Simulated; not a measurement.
## Molecular dynamics, with input and output: C2H6SSi (part 1 of 3)

The run: molecular dynamics of C2H6SSi. Method and program: RKS PBE0/def2-SVP.

It belongs to a series of runs on one base structure; here: dynamics from the highest image of the converged band. Figures and captions count atoms from 1; the log counts them from 0 in places.

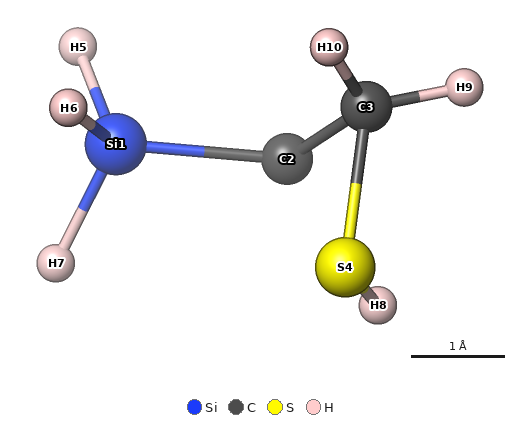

Fig. 1: The structure as given in the input (ball-and-stick view, seen at a tilt; atoms are numbered from 1 in the order of the input). Bond lengths as drawn: C–C 1.45 Å, C–H 1.10 to 1.11 Å, C–S 1.84 Å, C–Si 1.87 Å, H–S 1.38 Å and H–Si 1.49 to 1.51 Å.

### Input file
```yaml
crystal:
  periodic: [false, false, false]
  atoms:
    - { symbol: Si, position_ang: [-0.907334, 1.15789, 0.355021] }
    - { symbol: C, position_ang: [0.197186, 0.095694, -0.708194] }
    - { symbol: C, position_ang: [1.259162, -0.69381, -0.1074] }
    - { symbol: S, position_ang: [-0.1443, -1.881168, -0.174374] }
    - { symbol: H, position_ang: [-0.463885, 2.575664, 0.160073] }
    - { symbol: H, position_ang: [-0.859639, 0.845949, 1.8308] }
    - { symbol: H, position_ang: [-2.324581, 1.032539, -0.097677] }
    - { symbol: H, position_ang: [-0.305409, -1.547927, -1.501692] }
    - { symbol: H, position_ang: [2.104766, -1.0461, -0.716431] }
    - { symbol: H, position_ang: [1.527233, -0.589831, 0.962873] }
basis:
  gaussian: { orbitals: def2-SVP }
hamiltonian:
  xc: pbe0
md:
  timestep: 0.5
  n_steps: 200
  ensemble: nve
  temperature: 300.0
  initial_velocities: maxwell_boltzmann
  seed: 9187
```

Machine: 2 threads of Intel Xeon @ 2.90GHz (Ice Lake), 16 GiB of memory available, shared host.

Command:
```bash
dft run input.yaml --threads 2 --pin off --max-ram 3072MiB --backend cpu --events-out ev --progress --plain --runs-dir out
```

### Log
```
Engine: dft, x86_64-unknown-linux-gnu
Functional definition: PBE0
  parameter a = 0.25
  parameter kappa = 0.804
  parameter beta = 0.06672455060314922
  exchange = (1 - a)*pbe_x(kappa = kappa, mu = beta*pi^2/3) + a*exact_x
  correlation = pbe_c(beta = beta)
1014 factors; integrals over basis functions are off by at most 3.3e-4 eV
mean field evaluation 1: about -20857.3572 eV, gradient 4.8e1 eV
mean field evaluation 2: about -20831.4981 eV, gradient 9.9e1 eV
mean field evaluation 4: about -20863.5465 eV, gradient 7.1e0 eV
mean field evaluation 8: about -20863.6956 eV, gradient 1.0e-1 eV
mean field evaluation 16: about -20863.6956 eV, gradient 5.1e-5 eV
mean field -20863.69563826 eV, -766.7266727853 hartree, gradient 5.1e-5 eV, S^2 0.000000; 0 other end points of the search recorded, 0 dependent functions left out
the calculation of the forces begins
reference -20863.69566393 eV, -766.7266737287 hartree; 24, 24 occupied and 70, 70 virtual orbitals, 1014 factors
md step     0: t =     0.00 fs  T =   300.0 K  F+E_penalty+E_count = -20863.69563826 eV  E_kin = 0.310224 eV  conserved = -20863.38541427 eV  (28 SCF iters)
these checks for a lower state are left out or cut short: starts, cluster_reference, orbital_swaps, neighbouring_geometries, increment
1014 factors; integrals over basis functions are off by at most 3.2e-4 eV
mean field -20863.68967962 eV, -766.7264538092 hartree, gradient 8.3e-6 eV, S^2 0.000000; 0 other end points of the search recorded, 0 dependent functions left out
the calculation of the forces begins
reference -20863.68970532 eV, -766.7264547539 hartree; 24, 24 occupied and 70, 70 virtual orbitals, 1014 factors
md step     1: t =     0.50 fs  T =   294.3 K  F+E_penalty+E_count = -20863.68967962 eV  E_kin = 0.304347 eV  conserved = -20863.38533300 eV  (32 SCF iters)
[... from here on the SCF iterations and repeated set-up lines of each step are left out, up to the last step ...]
md step     2: t =     1.00 fs  T =   278.1 K  F+E_penalty+E_count = -20863.67269979 eV  E_kin = 0.287565 eV  conserved = -20863.38513446 eV  (32 SCF iters)
md step     3: t =     1.50 fs  T =   254.2 K  F+E_penalty+E_count = -20863.64777875 eV  E_kin = 0.262913 eV  conserved = -20863.38486588 eV  (32 SCF iters)
md step     4: t =     2.00 fs  T =   226.8 K  F+E_penalty+E_count = -20863.61909916 eV  E_kin = 0.234507 eV  conserved = -20863.38459219 eV  (32 SCF iters)
md step     5: t =     2.50 fs  T =   199.8 K  F+E_penalty+E_count = -20863.59093554 eV  E_kin = 0.206559 eV  conserved = -20863.38437634 eV  (32 SCF iters)
md step     6: t =     3.00 fs  T =   176.4 K  F+E_penalty+E_count = -20863.56668721 eV  E_kin = 0.182432 eV  conserved = -20863.38425522 eV  (27 SCF iters)
md step     7: t =     3.50 fs  T =   158.7 K  F+E_penalty+E_count = -20863.54828874 eV  E_kin = 0.164057 eV  conserved = -20863.38423149 eV  (27 SCF iters)
md step     8: t =     4.00 fs  T =   146.9 K  F+E_penalty+E_count = -20863.53615560 eV  E_kin = 0.151878 eV  conserved = -20863.38427756 eV  (27 SCF iters)
md step     9: t =     4.50 fs  T =   140.4 K  F+E_penalty+E_count = -20863.52958943 eV  E_kin = 0.145235 eV  conserved = -20863.38435438 eV  (27 SCF iters)
md step    10: t =     5.00 fs  T =   138.2 K  F+E_penalty+E_count = -20863.52737113 eV  E_kin = 0.142941 eV  conserved = -20863.38443060 eV  (32 SCF iters)
md step    11: t =     5.50 fs  T =   139.0 K  F+E_penalty+E_count = -20863.52825952 eV  E_kin = 0.143768 eV  conserved = -20863.38449146 eV  (32 SCF iters)
md step    12: t =     6.00 fs  T =   141.9 K  F+E_penalty+E_count = -20863.53124493 eV  E_kin = 0.146708 eV  conserved = -20863.38453682 eV  (32 SCF iters)
md step    13: t =     6.50 fs  T =   146.0 K  F+E_penalty+E_count = -20863.53557140 eV  E_kin = 0.150996 eV  conserved = -20863.38457507 eV  (32 SCF iters)
md step    14: t =     7.00 fs  T =   150.9 K  F+E_penalty+E_count = -20863.54063278 eV  E_kin = 0.156021 eV  conserved = -20863.38461175 eV  (32 SCF iters)
md step    15: t =     7.50 fs  T =   155.9 K  F+E_penalty+E_count = -20863.54588147 eV  E_kin = 0.161235 eV  conserved = -20863.38464671 eV  (32 SCF iters)
md step    16: t =     8.00 fs  T =   160.7 K  F+E_penalty+E_count = -20863.55082719 eV  E_kin = 0.166155 eV  conserved = -20863.38467229 eV  (32 SCF iters)
md step    17: t =     8.50 fs  T =   164.9 K  F+E_penalty+E_count = -20863.55515011 eV  E_kin = 0.170475 eV  conserved = -20863.38467549 eV  (32 SCF iters)
md step    18: t =     9.00 fs  T =   168.5 K  F+E_penalty+E_count = -20863.55889153 eV  E_kin = 0.174248 eV  conserved = -20863.38464331 eV  (28 SCF iters)
md step    19: t =     9.50 fs  T =   172.2 K  F+E_penalty+E_count = -20863.56264672 eV  E_kin = 0.178079 eV  conserved = -20863.38456763 eV  (32 SCF iters)
md step    20: t =    10.00 fs  T =   177.2 K  F+E_penalty+E_count = -20863.56768212 eV  E_kin = 0.183234 eV  conserved = -20863.38444846 eV  (32 SCF iters)
md step    21: t =    10.50 fs  T =   185.3 K  F+E_penalty+E_count = -20863.57592661 eV  E_kin = 0.191632 eV  conserved = -20863.38429507 eV  (32 SCF iters)
md step    22: t =    11.00 fs  T =   198.9 K  F+E_penalty+E_count = -20863.58983079 eV  E_kin = 0.205709 eV  conserved = -20863.38412171 eV  (31 SCF iters)
md step    23: t =    11.50 fs  T =   220.7 K  F+E_penalty+E_count = -20863.61214208 eV  E_kin = 0.228197 eV  conserved = -20863.38394506 eV  (30 SCF iters)
md step    24: t =    12.00 fs  T =   253.2 K  F+E_penalty+E_count = -20863.64564823 eV  E_kin = 0.261869 eV  conserved = -20863.38377917 eV  (30 SCF iters)
md step    25: t =    12.50 fs  T =   299.1 K  F+E_penalty+E_count = -20863.69294496 eV  E_kin = 0.309309 eV  conserved = -20863.38363556 eV  (30 SCF iters)
md step    26: t =    13.00 fs  T =   360.5 K  F+E_penalty+E_count = -20863.75625845 eV  E_kin = 0.372739 eV  conserved = -20863.38351918 eV  (30 SCF iters)
md step    27: t =    13.50 fs  T =   439.0 K  F+E_penalty+E_count = -20863.83738396 eV  E_kin = 0.453959 eV  conserved = -20863.38342460 eV  (30 SCF iters)
md step    28: t =    14.00 fs  T =   536.2 K  F+E_penalty+E_count = -20863.93780852 eV  E_kin = 0.554471 eV  conserved = -20863.38333734 eV  (30 SCF iters)
md step    29: t =    14.50 fs  T =   653.5 K  F+E_penalty+E_count = -20864.05900034 eV  E_kin = 0.675746 eV  conserved = -20863.38325409 eV  (30 SCF iters)
md step    30: t =    15.00 fs  T =   792.4 K  F+E_penalty+E_count = -20864.20258606 eV  E_kin = 0.819361 eV  conserved = -20863.38322550 eV  (30 SCF iters)
md step    31: t =    15.50 fs  T =   953.9 K  F+E_penalty+E_count = -20864.36979006 eV  E_kin = 0.986373 eV  conserved = -20863.38341740 eV  (30 SCF iters)
md step    32: t =    16.00 fs  T =  1136.4 K  F+E_penalty+E_count = -20864.55929694 eV  E_kin = 1.175155 eV  conserved = -20863.38414199 eV  (30 SCF iters)
md step    33: t =    16.50 fs  T =  1332.0 K  F+E_penalty+E_count = -20864.76317856 eV  E_kin = 1.377431 eV  conserved = -20863.38574782 eV  (30 SCF iters)
md step    34: t =    17.00 fs  T =  1522.6 K  F+E_penalty+E_count = -20864.96267637 eV  E_kin = 1.574523 eV  conserved = -20863.38815304 eV  (30 SCF iters)
md step    35: t =    17.50 fs  T =  1683.0 K  F+E_penalty+E_count = -20865.13036480 eV  E_kin = 1.740319 eV  conserved = -20863.39004610 eV  (30 SCF iters)
md step    36: t =    18.00 fs  T =  1798.8 K  F+E_penalty+E_count = -20865.24889463 eV  E_kin = 1.860140 eV  conserved = -20863.38875483 eV  (30 SCF iters)
md step    37: t =    18.50 fs  T =  1896.5 K  F+E_penalty+E_count = -20865.34448288 eV  E_kin = 1.961173 eV  conserved = -20863.38330976 eV  (26 SCF iters)
md step    38: t =    19.00 fs  T =  2044.0 K  F+E_penalty+E_count = -20865.49274410 eV  E_kin = 2.113704 eV  conserved = -20863.37903967 eV  (30 SCF iters)
md step    39: t =    19.50 fs  T =  2285.8 K  F+E_penalty+E_count = -20865.74661948 eV  E_kin = 2.363700 eV  conserved = -20863.38291963 eV  (30 SCF iters)
md step    40: t =    20.00 fs  T =  2573.5 K  F+E_penalty+E_count = -20866.05324720 eV  E_kin = 2.661156 eV  conserved = -20863.39209110 eV  (30 SCF iters)
md step    41: t =    20.50 fs  T =  2798.0 K  F+E_penalty+E_count = -20866.29136948 eV  E_kin = 2.893364 eV  conserved = -20863.39800554 eV  (30 SCF iters)
md step    42: t =    21.00 fs  T =  2882.9 K  F+E_penalty+E_count = -20866.37907499 eV  E_kin = 2.981099 eV  conserved = -20863.39797645 eV  (30 SCF iters)
md step    43: t =    21.50 fs  T =  2822.0 K  F+E_penalty+E_count = -20866.31293464 eV  E_kin = 2.918225 eV  conserved = -20863.39470921 eV  (30 SCF iters)
md step    44: t =    22.00 fs  T =  2654.1 K  F+E_penalty+E_count = -20866.13554443 eV  E_kin = 2.744505 eV  conserved = -20863.39103989 eV  (30 SCF iters)
md step    45: t =    22.50 fs  T =  2426.0 K  F+E_penalty+E_count = -20865.89686093 eV  E_kin = 2.508677 eV  conserved = -20863.38818392 eV  (30 SCF iters)
md step    46: t =    23.00 fs  T =  2175.8 K  F+E_penalty+E_count = -20865.63625375 eV  E_kin = 2.249965 eV  conserved = -20863.38628849 eV  (30 SCF iters)
md step    47: t =    23.50 fs  T =  1928.9 K  F+E_penalty+E_count = -20865.37974796 eV  E_kin = 1.994612 eV  conserved = -20863.38513621 eV  (30 SCF iters)
md step    48: t =    24.00 fs  T =  1700.4 K  F+E_penalty+E_count = -20865.14286826 eV  E_kin = 1.758392 eV  conserved = -20863.38447666 eV  (30 SCF iters)
md step    49: t =    24.50 fs  T =  1499.0 K  F+E_penalty+E_count = -20864.93417128 eV  E_kin = 1.550054 eV  conserved = -20863.38411727 eV  (30 SCF iters)
md step    50: t =    25.00 fs  T =  1328.8 K  F+E_penalty+E_count = -20864.75801040 eV  E_kin = 1.374082 eV  conserved = -20863.38392848 eV  (30 SCF iters)
md step    51: t =    25.50 fs  T =  1192.0 K  F+E_penalty+E_count = -20864.61640830 eV  E_kin = 1.232577 eV  conserved = -20863.38383141 eV  (29 SCF iters)
md step    52: t =    26.00 fs  T =  1089.3 K  F+E_penalty+E_count = -20864.51019982 eV  E_kin = 1.126414 eV  conserved = -20863.38378556 eV  (30 SCF iters)
md step    53: t =    26.50 fs  T =  1021.0 K  F+E_penalty+E_count = -20864.43961877 eV  E_kin = 1.055843 eV  conserved = -20863.38377604 eV  (30 SCF iters)
md step    54: t =    27.00 fs  T =   987.1 K  F+E_penalty+E_count = -20864.40451298 eV  E_kin = 1.020714 eV  conserved = -20863.38379925 eV  (31 SCF iters)
md step    55: t =    27.50 fs  T =   986.9 K  F+E_penalty+E_count = -20864.40439177 eV  E_kin = 1.020538 eV  conserved = -20863.38385334 eV  (27 SCF iters)
md step    56: t =    28.00 fs  T =  1019.8 K  F+E_penalty+E_count = -20864.43846059 eV  E_kin = 1.054528 eV  conserved = -20863.38393284 eV  (31 SCF iters)
md step    57: t =    28.50 fs  T =  1084.7 K  F+E_penalty+E_count = -20864.50569315 eV  E_kin = 1.121655 eV  conserved = -20863.38403802 eV  (31 SCF iters)
md step    58: t =    29.00 fs  T =  1180.4 K  F+E_penalty+E_count = -20864.60482509 eV  E_kin = 1.220633 eV  conserved = -20863.38419234 eV  (31 SCF iters)
md step    59: t =    29.50 fs  T =  1305.1 K  F+E_penalty+E_count = -20864.73402119 eV  E_kin = 1.349554 eV  conserved = -20863.38446751 eV  (31 SCF iters)
md step    60: t =    30.00 fs  T =  1455.2 K  F+E_penalty+E_count = -20864.88984409 eV  E_kin = 1.504821 eV  conserved = -20863.38502271 eV  (31 SCF iters)
md step    61: t =    30.50 fs  T =  1623.5 K  F+E_penalty+E_count = -20865.06499550 eV  E_kin = 1.678840 eV  conserved = -20863.38615501 eV  (31 SCF iters)
md step    62: t =    31.00 fs  T =  1794.7 K  F+E_penalty+E_count = -20865.24416179 eV  E_kin = 1.855816 eV  conserved = -20863.38834597 eV  (31 SCF iters)
md step    63: t =    31.50 fs  T =  1939.2 K  F+E_penalty+E_count = -20865.39750250 eV  E_kin = 2.005297 eV  conserved = -20863.39220568 eV  (31 SCF iters)
md step    64: t =    32.00 fs  T =  2007.0 K  F+E_penalty+E_count = -20865.47332331 eV  E_kin = 2.075389 eV  conserved = -20863.39793402 eV  (30 SCF iters)
md step    65: t =    32.50 fs  T =  1929.6 K  F+E_penalty+E_count = -20865.39899699 eV  E_kin = 1.995371 eV  conserved = -20863.40362587 eV  (30 SCF iters)
md step    66: t =    33.00 fs  T =  1655.5 K  F+E_penalty+E_count = -20865.11477085 eV  E_kin = 1.711885 eV  conserved = -20863.40288635 eV  (30 SCF iters)
md step    67: t =    33.50 fs  T =  1235.8 K  F+E_penalty+E_count = -20864.66629011 eV  E_kin = 1.277962 eV  conserved = -20863.38832783 eV  (29 SCF iters)
md step    68: t =    34.00 fs  T =   888.8 K  F+E_penalty+E_count = -20864.28781019 eV  E_kin = 0.919085 eV  conserved = -20863.36872556 eV  (30 SCF iters)
md step    69: t =    34.50 fs  T =   857.7 K  F+E_penalty+E_count = -20864.25630227 eV  E_kin = 0.886976 eV  conserved = -20863.36932625 eV  (29 SCF iters)
md step    70: t =    35.00 fs  T =  1136.9 K  F+E_penalty+E_count = -20864.56439072 eV  E_kin = 1.175639 eV  conserved = -20863.38875198 eV  (29 SCF iters)
md step    71: t =    35.50 fs  T =  1483.5 K  F+E_penalty+E_count = -20864.93603628 eV  E_kin = 1.534018 eV  conserved = -20863.40201865 eV  (30 SCF iters)
md step    72: t =    36.00 fs  T =  1692.8 K  F+E_penalty+E_count = -20865.15266804 eV  E_kin = 1.750534 eV  conserved = -20863.40213395 eV  (30 SCF iters)
md step    73: t =    36.50 fs  T =  1722.2 K  F+E_penalty+E_count = -20865.17751497 eV  E_kin = 1.780933 eV  conserved = -20863.39658222 eV  (27 SCF iters)
md step    74: t =    37.00 fs  T =  1622.8 K  F+E_penalty+E_count = -20865.06928318 eV  E_kin = 1.678066 eV  conserved = -20863.39121755 eV  (29 SCF iters)
md step    75: t =    37.50 fs  T =  1458.9 K  F+E_penalty+E_count = -20864.89622216 eV  E_kin = 1.508568 eV  conserved = -20863.38765413 eV  (30 SCF iters)
md step    76: t =    38.00 fs  T =  1277.3 K  F+E_penalty+E_count = -20864.70645754 eV  E_kin = 1.320828 eV  conserved = -20863.38562958 eV  (30 SCF iters)
md step    77: t =    38.50 fs  T =  1105.9 K  F+E_penalty+E_count = -20864.52809982 eV  E_kin = 1.143552 eV  conserved = -20863.38454801 eV  (30 SCF iters)
md step    78: t =    39.00 fs  T =   959.7 K  F+E_penalty+E_count = -20864.37639439 eV  E_kin = 0.992436 eV  conserved = -20863.38395799 eV  (30 SCF iters)
md step    79: t =    39.50 fs  T =   847.3 K  F+E_penalty+E_count = -20864.25977178 eV  E_kin = 0.876172 eV  conserved = -20863.38359932 eV  (30 SCF iters)
md step    80: t =    40.00 fs  T =   773.7 K  F+E_penalty+E_count = -20864.18345634 eV  E_kin = 0.800106 eV  conserved = -20863.38335037 eV  (30 SCF iters)
md step    81: t =    40.50 fs  T =   742.7 K  F+E_penalty+E_count = -20864.15114963 eV  E_kin = 0.767975 eV  conserved = -20863.38317508 eV  (30 SCF iters)
md step    82: t =    41.00 fs  T =   756.7 K  F+E_penalty+E_count = -20864.16551880 eV  E_kin = 0.782440 eV  conserved = -20863.38307860 eV  (30 SCF iters)
md step    83: t =    41.50 fs  T =   817.2 K  F+E_penalty+E_count = -20864.22811147 eV  E_kin = 0.845036 eV  conserved = -20863.38307542 eV  (29 SCF iters)
md step    84: t =    42.00 fs  T =   924.5 K  F+E_penalty+E_count = -20864.33914816 eV  E_kin = 0.955974 eV  conserved = -20863.38317381 eV  (30 SCF iters)
md step    85: t =    42.50 fs  T =  1077.3 K  F+E_penalty+E_count = -20864.49742803 eV  E_kin = 1.114052 eV  conserved = -20863.38337618 eV  (30 SCF iters)
md step    86: t =    43.00 fs  T =  1273.2 K  F+E_penalty+E_count = -20864.70032602 eV  E_kin = 1.316626 eV  conserved = -20863.38370008 eV  (30 SCF iters)
md step    87: t =    43.50 fs  T =  1508.0 K  F+E_penalty+E_count = -20864.94357286 eV  E_kin = 1.559361 eV  conserved = -20863.38421206 eV  (30 SCF iters)
md step    88: t =    44.00 fs  T =  1774.8 K  F+E_penalty+E_count = -20865.22031279 eV  E_kin = 1.835252 eV  conserved = -20863.38506097 eV  (30 SCF iters)
md step    89: t =    44.50 fs  T =  2062.2 K  F+E_penalty+E_count = -20865.51895907 eV  E_kin = 2.132473 eV  conserved = -20863.38648563 eV  (30 SCF iters)
md step    90: t =    45.00 fs  T =  2350.9 K  F+E_penalty+E_count = -20865.81977242 eV  E_kin = 2.431027 eV  conserved = -20863.38874512 eV  (29 SCF iters)
md step    91: t =    45.50 fs  T =  2610.4 K  F+E_penalty+E_count = -20866.09125410 eV  E_kin = 2.699377 eV  conserved = -20863.39187715 eV  (29 SCF iters)
md step    92: t =    46.00 fs  T =  2799.3 K  F+E_penalty+E_count = -20866.28991144 eV  E_kin = 2.894707 eV  conserved = -20863.39520399 eV  (26 SCF iters)
md step    93: t =    46.50 fs  T =  2875.4 K  F+E_penalty+E_count = -20866.37019527 eV  E_kin = 2.973365 eV  conserved = -20863.39683055 eV  (29 SCF iters)
md step    94: t =    47.00 fs  T =  2820.1 K  F+E_penalty+E_count = -20866.31051369 eV  E_kin = 2.916205 eV  conserved = -20863.39430872 eV  (29 SCF iters)
md step    95: t =    47.50 fs  T =  2665.4 K  F+E_penalty+E_count = -20866.14414544 eV  E_kin = 2.756249 eV  conserved = -20863.38789612 eV  (28 SCF iters)
md step    96: t =    48.00 fs  T =  2485.7 K  F+E_penalty+E_count = -20865.95326950 eV  E_kin = 2.570410 eV  conserved = -20863.38285972 eV  (29 SCF iters)
md step    97: t =    48.50 fs  T =  2338.9 K  F+E_penalty+E_count = -20865.80244980 eV  E_kin = 2.418622 eV  conserved = -20863.38382779 eV  (28 SCF iters)
md step    98: t =    49.00 fs  T =  2218.2 K  F+E_penalty+E_count = -20865.68193585 eV  E_kin = 2.293810 eV  conserved = -20863.38812590 eV  (30 SCF iters)
md step    99: t =    49.50 fs  T =  2076.9 K  F+E_penalty+E_count = -20865.53823498 eV  E_kin = 2.147713 eV  conserved = -20863.39052222 eV  (30 SCF iters)
md step   100: t =    50.00 fs  T =  1885.6 K  F+E_penalty+E_count = -20865.33955885 eV  E_kin = 1.949821 eV  conserved = -20863.38973784 eV  (30 SCF iters)
md step   101: t =    50.50 fs  T =  1652.0 K  F+E_penalty+E_count = -20865.09575337 eV  E_kin = 1.708316 eV  conserved = -20863.38743762 eV  (30 SCF iters)
md step   102: t =    51.00 fs  T =  1405.3 K  F+E_penalty+E_count = -20864.83844581 eV  E_kin = 1.453218 eV  conserved = -20863.38522773 eV  (30 SCF iters)
md step   103: t =    51.50 fs  T =  1175.3 K  F+E_penalty+E_count = -20864.59905321 eV  E_kin = 1.215306 eV  conserved = -20863.38374672 eV  (31 SCF iters)
md step   104: t =    52.00 fs  T =   982.6 K  F+E_penalty+E_count = -20864.39912517 eV  E_kin = 1.016136 eV  conserved = -20863.38298903 eV  (31 SCF iters)
md step   105: t =    52.50 fs  T =   838.6 K  F+E_penalty+E_count = -20864.24986647 eV  E_kin = 0.867139 eV  conserved = -20863.38272717 eV  (31 SCF iters)
```

The PBE0/def2-SVP dynamics run behind this (10 atoms in its input) took 5.7 min on 2 threads of Intel Xeon Platinum 8375C (Ice Lake). The machine was shared, and the program was a development build.
